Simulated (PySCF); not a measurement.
**NMR shielding calculation of C₅H₇NOSi**

- system: C₅H₇NOSi, SMILES [SiH3]Oc1ccncc1
- method: GIAO PW91/aug-cc-pVDZ NMR shielding, non-relativistic, gas phase (PySCF 2.14.0)

The geometry comes from this level: GFN2-xTB. Figures and captions count atoms from 1; the log counts them from 0 in places.

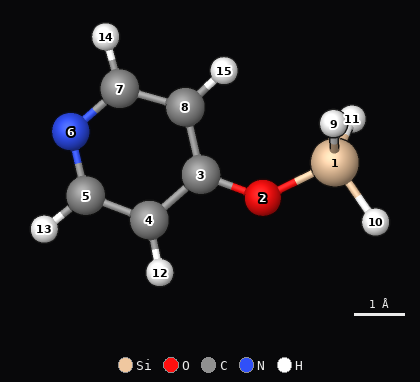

The structure (ball-and-stick view, seen at a tilt; atoms are numbered from 1 in the order of the input). Bond lengths as drawn: C–C 1.38 to 1.39 Å, C–H 1.08 Å, C–N 1.32 Å, C–O 1.34 Å, H–Si 1.45 to 1.46 Å and O–Si 1.63 Å.

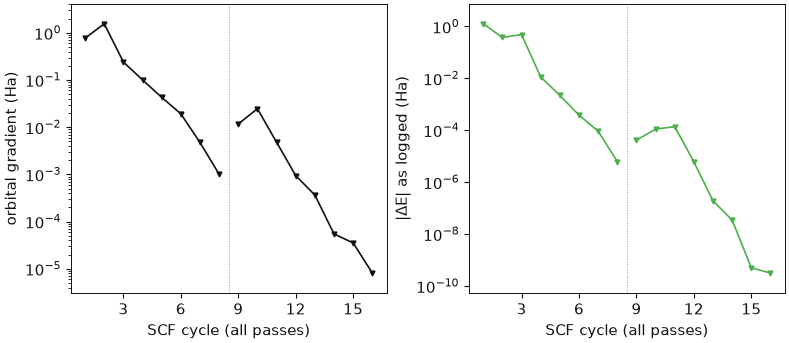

Convergence of the self-consistent field: orbital gradient and size of the energy change against the SCF cycle. The dotted line marks the change from a coarse to the final integration grid. The first 8 cycles use a coarse grid, the final grid takes over at cycle 9, and the field converges after 16 cycles in all.

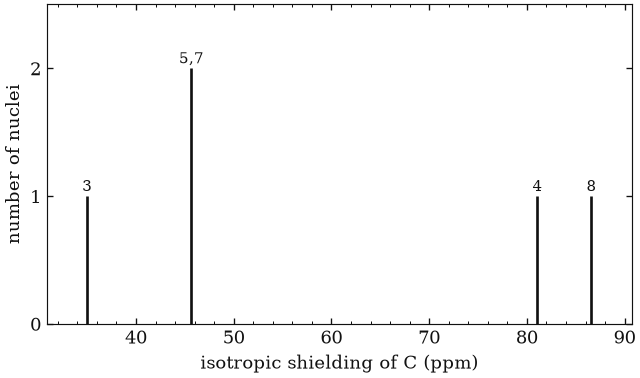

Isotropic shieldings of the carbon nuclei in this fixed geometry, labelled by atom number; shielding grows to the right, so chemical shift grows to the left. The least shielded is C3 (35.0 ppm), the most shielded C8 (86.6 ppm).

The input and output of the run follow.

### Input file
```
{"job": {"kind": "nmr", "xc": "PW91", "basis": "aug-cc-pVDZ", "pop": true}, "charge": 0, "multiplicity": 1}
Si     2.733270     0.131471    -0.119272
O      1.327678    -0.691781    -0.210934
C      0.040109    -0.349260    -0.073380
C     -0.936609    -1.334380    -0.219014
C     -2.263331    -0.970187    -0.076749
N     -2.662188     0.261977     0.190734
C     -1.733684     1.192010     0.328485
C     -0.376372     0.948586     0.208044
H      2.893592     0.721152     1.210924
H      3.648389    -0.964467    -0.386188
H      2.771060     1.191856    -1.127680
H     -0.647001    -2.349619    -0.438043
H     -3.052020    -1.703224    -0.183552
H     -2.097952     2.187204     0.547835
H      0.350647     1.736651     0.326878
```

The first line tells a small driver script what to run in PySCF; the rest is the geometry in Å.

Launch command:
```bash
OMP_NUM_THREADS=1 python <driver script> task.json out
```

### Log
```
coarse grid: 13544 points
cycle   1  E = -613.9691043367  dE =  1.271e+00  |g| = 7.709e-01  |ddm| = 2.134e+01
cycle   2  E = -613.5924953761  dE =  3.766e-01  |g| = 1.554e+00  |ddm| = 6.925e+00
cycle   3  E = -614.0812064294  dE = -4.887e-01  |g| = 2.409e-01  |ddm| = 4.198e+00
cycle   4  E = -614.0925583103  dE = -1.135e-02  |g| = 1.006e-01  |ddm| = 1.116e+00
cycle   5  E = -614.0947714409  dE = -2.213e-03  |g| = 4.296e-02  |ddm| = 3.694e-01
cycle   6  E = -614.0951559296  dE = -3.845e-04  |g| = 1.923e-02  |ddm| = 1.385e-01
cycle   7  E = -614.0952481141  dE = -9.218e-05  |g| = 4.756e-03  |ddm| = 4.455e-02
cycle   8  E = -614.0952543714  dE = -6.257e-06  |g| = 1.011e-03  |ddm| = 1.659e-02
final grid: 127776 points
cycle   9  E = -614.1172820001  dE = -4.176e-05  |g| = 1.169e-02  |ddm| = 6.431e-01
cycle  10  E = -614.1171709229  dE =  1.111e-04  |g| = 2.468e-02  |ddm| = 1.295e-01
cycle  11  E = -614.1173092162  dE = -1.383e-04  |g| = 4.803e-03  |ddm| = 6.905e-02
cycle  12  E = -614.1173152519  dE = -6.036e-06  |g| = 9.456e-04  |ddm| = 1.559e-02
cycle  13  E = -614.1173154433  dE = -1.914e-07  |g| = 3.641e-04  |ddm| = 3.242e-03
cycle  14  E = -614.1173154777  dE = -3.445e-08  |g| = 5.484e-05  |ddm| = 1.171e-03
cycle  15  E = -614.1173154782  dE = -5.020e-10  |g| = 3.534e-05  |ddm| = 3.232e-04
cycle  16  E = -614.1173154786  dE = -3.151e-10  |g| = 8.124e-06  |ddm| = 1.158e-04
converged SCF energy = -614.1173154786

GIAO shielding tensors (ppm)
atom      isotropic    diamagn.    paramagn.     s11        s22        s33       span
  0 Si     436.209     891.235    -455.026    390.832    402.664    515.132    124.300
  1 O      234.264     389.175    -154.910    152.236    240.115    310.443    158.207
  2 C       35.012     197.085    -162.073    -46.073     23.978    127.131    173.204
  3 C       81.085     218.630    -137.545     -4.162     79.831    167.585    171.747
  4 C       45.445     255.652    -210.207    -51.465     42.144    145.656    197.120
  5 N      -37.932     306.900    -344.833   -300.496   -114.051    300.750    601.246
  6 C       45.905     252.957    -207.053    -50.484     42.172    146.026    196.510
  7 C       86.611     198.317    -111.706      2.065     85.209    172.558    170.493
  8 H       26.149      28.330      -2.181     23.163     24.348     30.936      7.772
  9 H       26.361      25.308       1.054     22.192     25.499     31.393      9.201
 10 H       26.147      28.332      -2.185     23.157     24.346     30.937      7.780
 11 H       24.738      38.185     -13.447     22.562     22.707     28.947      6.386
 12 H       22.805      39.363     -16.559     19.254     22.141     27.020      7.765
 13 H       22.804      38.343     -15.538     19.167     21.972     27.274      8.107
 14 H       24.977      38.946     -13.969     22.484     22.808     29.640      7.156
```

### Summary

| quantity | value |
| --- | --- |
| outcome | converged |
| total energy | −614.117315 hartree |
| HOMO | −5.88 eV |
| LUMO | −1.53 eV |
| dipole moment | 2.71 D |
| isotropic shielding, Si | 436.2 ppm |
| isotropic shielding, O | 234.3 ppm |
| isotropic shielding, C | 35.0 to 86.6 ppm |
| isotropic shielding, N | −37.9 ppm |
| isotropic shielding, H | 22.8 to 26.4 ppm |
| hardware | 1 CPU thread, shared host |
| wall time | 76 s |
| peak memory | 0.74 GiB |

### Notes

Settings chosen away from the usual ones: PW91/aug-cc-pVDZ.

Hardware used: one thread of Intel Xeon Platinum 8488C. The machine was shared with other jobs.
